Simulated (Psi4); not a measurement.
# CH4F2Si (SMILES C[SiH](F)F): HF/cc-pVDZ

Aim: the energy change on altering one bond length of CH4F2Si at HF/cc-pVDZ, from 2 runs. 

The calculation is run with Psi4 1.11.

5 further runs of the same task are left out: 3 that didn't finish, 2 set aside as unsound or not needed.

## (1) The molecule

The species is CH4F2Si (8 atoms), meant as a singlet with charge 0. As SMILES, `C[SiH](F)F`. The coordinates come from a PBE0-D4/def2-TZVP relaxation.

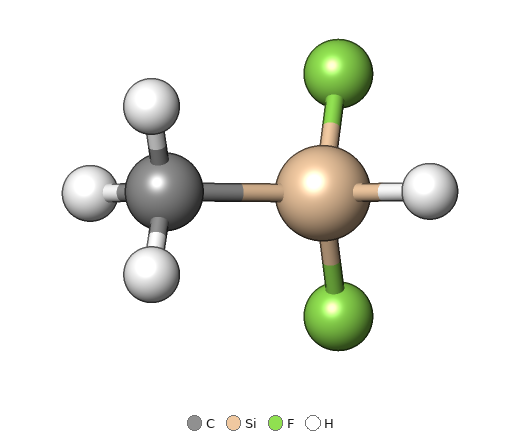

Viewed from a chosen angle; carbon grey, silicon light orange, fluorine green, hydrogen white.

## (2) Energy and forces at HF/cc-pVDZ

File job.json:

```json
{
  "schema_name": "qcschema_input",
  "schema_version": 1,
  "molecule": {
    "schema_name": "qcschema_molecule",
    "schema_version": 2,
    "symbols": ["C", "Si", "F", "F", "H", "H", "H", "H"],
    "geometry": [-0.73151298, 1.66617152, -0.33013515, 0.62228681, -1.46491569, 0.34128454, 3.62128217, -1.28180123, 0.42840091, -0.0668963, -3.37108243, -1.87838777, -0.02532233, 2.39806245, -2.12669778, -0.2318694, 3.00655426, 1.15896903, -2.79074754, 1.55789022, -0.43728263, -0.22317666, -2.61859349, 2.73821315],
    "molecular_charge": 0,
    "molecular_multiplicity": 1,
    "fix_symmetry": "c1",
    "fix_com": true,
    "fix_orientation": true
  },
  "driver": "gradient",
  "model": {
    "method": "scf",
    "basis": "cc-pVDZ"
  },
  "keywords": {
    "puream": true,
    "e_convergence": 1e-09,
    "d_convergence": 1e-08,
    "scf_type": "pk",
    "scf_properties": ["QUADRUPOLE", "MULLIKEN_CHARGES", "DIPOLE"]
  }
}
```

The run is started by

```
$ psi4 --qcschema job.json -n 1 --memory 1600MB
```

stdout:

```text
[...]
  Running in c1 symmetry.
[...]
  Nuclear repulsion =  183.047944753900339
[...]
  Multiplicity = 1
[...]
  Nalpha       = 21
  Nbeta        = 21
[...]
    Number of basis functions: 80
[...]
   @RHF iter   1:  -528.04254559844117   -8.08987e-01   5.83489e-03 DIIS/ADIIS
[...]
   @RHF iter  10:  -528.14434878491375   -5.57066e-12   5.22621e-09 DIIS
[...]
  @RHF Final Energy:  -528.14434878491375
   => Energetics <=
    Nuclear Repulsion Energy =            183.0479447539003388
    One-Electron Energy =               -1097.6099696645615040
    Two-Electron Energy =                 386.4176761257475050
    Total Energy =                       -528.1443487849137455
[...]
 Multipole Moments:
 ------------------------------------------------------------------------------------
     Multipole            Electronic (a.u.)      Nuclear  (a.u.)        Total (a.u.)
 ------------------------------------------------------------------------------------
 L = 1.  Multiply by 2.5417464519 to convert [e a0] to [Debye]
 Dipole X            :        -33.6415700           33.0412944           -0.6002757
 Dipole Y            :         48.7149479          -48.0438300            0.6711179
 Dipole Z            :          9.2714095           -8.9195073            0.3519022
 Magnitude           :                                                    0.9667291
 L = 2.  Multiply by 1.3450342976 to convert [e a0^2] to [Debye ang]
 Quadrupole XX       :       -159.3840741          134.5879610          -24.7961131
 Quadrupole XY       :         64.8448000          -64.3427053            0.5020947
[...]
  Mulliken Charges: (a.u.)
   Center  Symbol    Alpha    Beta     Spin     Total
       1     C     3.15781  3.15781  0.00000 -0.31561
       2    SI     6.42412  6.42412  0.00000  1.15176
       3     F     4.71896  4.71896  0.00000 -0.43792
       4     F     4.71896  4.71896  0.00000 -0.43793
       5     H     0.46450  0.46450  0.00000  0.07099
       6     H     0.46787  0.46787  0.00000  0.06426
       7     H     0.46788  0.46788  0.00000  0.06424
       8     H     0.57990  0.57990  0.00000 -0.15979
   Total alpha = 21.00000, Total beta = 21.00000, Total charge = -0.00000
[...]
  -Total Gradient:
     Atom            X                  Y                   Z
    ------   -----------------  -----------------  -----------------
       1        0.002579602784    -0.006176188345     0.001473140726
       2        0.018927898861    -0.008909025153    -0.022165684435
       3       -0.026082368305    -0.001143956128    -0.000228280139
       4        0.005308384994     0.016627891356     0.019385376201
       5       -0.000068803228     0.000000942786     0.000094187907
       6       -0.000106417334     0.000013093018    -0.000108355329
       7        0.000094886767     0.000127403436     0.000010200049
       8       -0.000653184540    -0.000540160972     0.001539415020
[...]
```

The result, in JSON:

```text
{
 "driver": "gradient",
 "model": {
  "method": "scf",
  "basis": "cc-pVDZ"
 },
 "success": true,
 "return_result": [0.0025796027843099645, -0.006176188344841765, 0.0014731407260479452, 0.018927898861127695, -0.00890902515326724, -0.022165684434778246, -0.026082368304862602, -0.0011439561276092997, -0.0002282801389792838, 0.005308384994048176, 0.016627891355922658, 0.01938537620112754, -6.880322784746928e-05, 9.427858401189759e-07, 9.418790725690407e-05, -0.00010641733433078282, 1.3093018017523717e-05, -0.00010835532919956092, 9.488676715058153e-05, 0.00012740343587381783, 1.020004867120089e-05, -0.0006531845398631969, -0.0005401609724066808, 0.0015394150201643586],
 "properties": {
  "calcinfo_nbasis": 80,
  "calcinfo_nmo": 80,
  "calcinfo_nalpha": 21,
  "calcinfo_nbeta": 21,
  "calcinfo_natom": 8,
  "nuclear_repulsion_energy": 183.04794475390034,
  "return_energy": -528.1443487849137,
  "return_gradient": [0.0025796027843099645, -0.006176188344841765, 0.0014731407260479452, 0.018927898861127695, -0.00890902515326724, -0.022165684434778246, -0.026082368304862602, -0.0011439561276092997, -0.0002282801389792838, 0.005308384994048176, 0.016627891355922658, 0.01938537620112754, -6.880322784746928e-05, 9.427858401189759e-07, 9.418790725690407e-05, -0.00010641733433078282, 1.3093018017523717e-05, -0.00010835532919956092, 9.488676715058153e-05, 0.00012740343587381783, 1.020004867120089e-05, -0.0006531845398631969, -0.0005401609724066808, 0.0015394150201643586],
  "scf_one_electron_energy": -1097.6099696645615,
  "scf_two_electron_energy": 386.4176761257475,
  "scf_dipole_moment": [-0.6002756854806819, 0.6711178505988329, 0.3519021585251725],
  "scf_total_energy": -528.1443487849137,
  "scf_total_gradient": [0.0025796027843099645, -0.006176188344841765, 0.0014731407260479452, 0.018927898861127695, -0.00890902515326724, -0.022165684434778246, -0.026082368304862602, -0.0011439561276092997, -0.0002282801389792838, 0.005308384994048176, 0.016627891355922658, 0.01938537620112754, -6.880322784746928e-05, 9.427858401189759e-07, 9.418790725690407e-05, -0.00010641733433078282, 1.3093018017523717e-05, -0.00010835532919956092, 9.488676715058153e-05, 0.00012740343587381783, 1.020004867120089e-05, -0.0006531845398631969, -0.0005401609724066808, 0.0015394150201643586],
  "scf_iterations": 10
 }
}
```

Wall time 7.2 s (1 thread of AMD EPYC 9R45 (Zen 5), shared host); peak memory 0.37 GiB.

## (3) The distorted shape at the same level

File job.dat:

```
memory 1600 mb

molecule {
  0 1
  C
  Si 1 2.3917
  F 2 1.590624 1 109.83062
  F 2 1.59065 3 106.78544 1 119.04074
  H 1 1.092467 2 110.74068 3 58.64165
  H 1 1.092684 5 108.34116 2 121.40468
  H 1 1.092678 5 108.33495 6 117.19376
  H 2 1.477063 3 107.60779 4 115.29635
  symmetry c1
}

set {
  basis cc-pVDZ
  reference rhf
  puream true
  e_convergence 1e-09
  d_convergence 1e-08
  scf_type pk
}

e, wfn = gradient('scf', return_wfn=True)
```

The run is started by

```
$ psi4 -n 1 job.dat job.out
```

job.out:

```text
[...]
  Running in c1 symmetry.
[...]
  Nuclear repulsion =  171.564842252328532
[...]
  Multiplicity = 1
[...]
  Nalpha       = 21
  Nbeta        = 21
[...]
    Number of basis functions: 80
[...]
   @RHF iter   1:  -527.97285813295775   -1.18215e+00   5.93643e-03 DIIS/ADIIS
[...]
   @RHF iter  11:  -528.08726925932126   -1.25056e-12   2.76657e-09 DIIS
[...]
    Orbital Energies [Eh]
    ---------------------
    Doubly Occupied:
       1A    -68.906609     2A    -26.305876     3A    -26.305870
       4A    -11.261957     5A     -6.240211     6A     -4.349209
       7A     -4.347272     8A     -4.344897     9A     -1.617778
      10A     -1.597704    11A     -0.930572    12A     -0.797829
      13A     -0.715761    14A     -0.701571    15A     -0.691023
      16A     -0.662723    17A     -0.644852    18A     -0.568984
      19A     -0.559755    20A     -0.556409    21A     -0.406181
[...]
  @RHF Final Energy:  -528.08726925932126
   => Energetics <=
    Nuclear Repulsion Energy =            171.5648422523285319
    One-Electron Energy =               -1074.2781393452487464
    Two-Electron Energy =                 374.6260278335989824
    Total Energy =                       -528.0872692593212605
[...]
 Multipole Moments:
 ------------------------------------------------------------------------------------
     Multipole            Electronic (a.u.)      Nuclear  (a.u.)        Total (a.u.)
 ------------------------------------------------------------------------------------
 L = 1.  Multiply by 2.5417464519 to convert [e a0] to [Debye]
 Dipole X            :         -2.3701151            2.8864173            0.5163022
 Dipole Y            :         -1.4479883            1.7634121            0.3154238
 Dipole Z            :          7.3531572           -7.8777680           -0.5246108
 Magnitude           :                                                    0.8007975
[...]
  -Total Gradient:
     Atom            X                  Y                   Z
    ------   -----------------  -----------------  -----------------
       1       -0.000108167265    -0.000068606586    -0.055129372741
       2       -0.022045433296    -0.013484943936     0.085666890057
       3        0.000716387795     0.021734537678    -0.005176567981
       4        0.019644986294    -0.009274850818    -0.005170678625
       5        0.001215263403     0.000748252567    -0.008157501218
       6       -0.001157791046     0.000847804042    -0.007921227965
       7        0.000216827888    -0.001425409816    -0.007922592799
       8        0.001517926226     0.000923216868     0.003811051272
[...]
```

Wall time 6.9 s (1 thread of AMD EPYC 9R45 (Zen 5), shared host); peak memory 0.37 GiB.

## (4) Outcome

Level: HF/cc-pVDZ.

```
                                                          quantity          value
                                         first shape: total energy  -528.14435 Eh
                                        first shape: dipole moment         2.46 D
                                          first shape: HOMO energy      -12.91 eV
                                          first shape: LUMO energy        4.83 eV
                                        first shape: HOMO–LUMO gap       17.74 eV
                             first shape: largest force on an atom     1.567 eV/Å
                                     distorted shape: total energy  -528.08727 Eh
                                    distorted shape: dipole moment         2.04 D
                                      distorted shape: HOMO energy      -11.05 eV
                                      distorted shape: LUMO energy        3.75 eV
                                    distorted shape: HOMO–LUMO gap       14.81 eV
                         distorted shape: largest force on an atom     4.601 eV/Å
energy change with the C1–Si2 bond stretched from 1.840 to 2.392 Å       1.553 eV
```

In words: With the C1–Si2 bond stretched from 1.840 to 2.392 Å the energy rises by 1.55 eV (150 kJ/mol). The first shape isn't relaxed at this level, so the change isn't measured from a minimum. The largest force (first shape) is 1.57 eV/Å: the shape isn't a stationary point for this species at this level.
